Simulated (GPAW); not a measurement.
# The band structure of GeS

A single layer of GeS with a hexagonal cell, 1.4 Å from its lowest to its highest nuclei; a = 3.375 Å in the plane. The bands below were taken from an LDA calculation by GPAW (a plane-wave cutoff of 450 eV). Dots are the computed points. Zero is the top of the valence band.

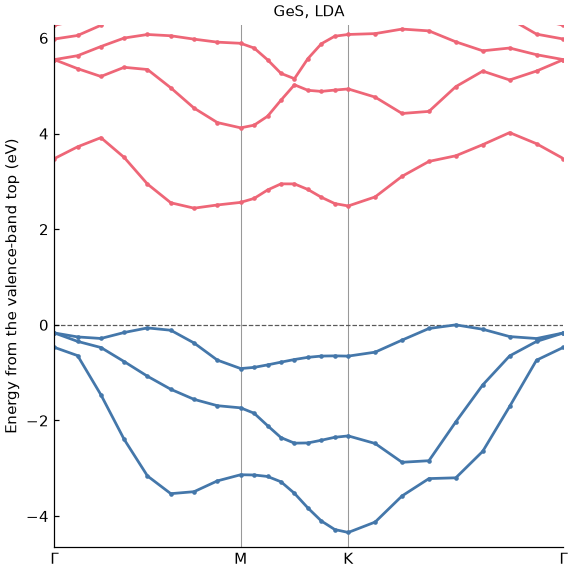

## Questions

1. Where on the path is the highest filled state?
2. Where is the bottom of the conduction band?
3. Is the gap on this path direct, and how large is it?

## Answers

1. Between K and Γ (about 50 % of the way from K).
2. Between M and Γ (about 25 % of the way from M).
3. Indirect, 2.44 eV; the smallest vertical gap is 2.67 eV.

Gaps from LDA tend to fall short of measured ones, often by a third or more. The run leaves out spin–orbit coupling, which splits some of these bands by up to a few tenths of an eV.

Wall times in the study that this comes from, which may hold more runs than are used here (GPAW, LDA, GeS, 2 atoms, cutoff 450 eV), all on 4 MPI ranks of Arm Neoverse V1, shared host:

| run | k-mesh | wall time |
| --- | --- | --- |
| SCF | 12×12×1 | 5.6 s |
| bands | – | 6.5 s |

Each time is that of one step. Some steps read the files of earlier runs, which need not all be listed here.
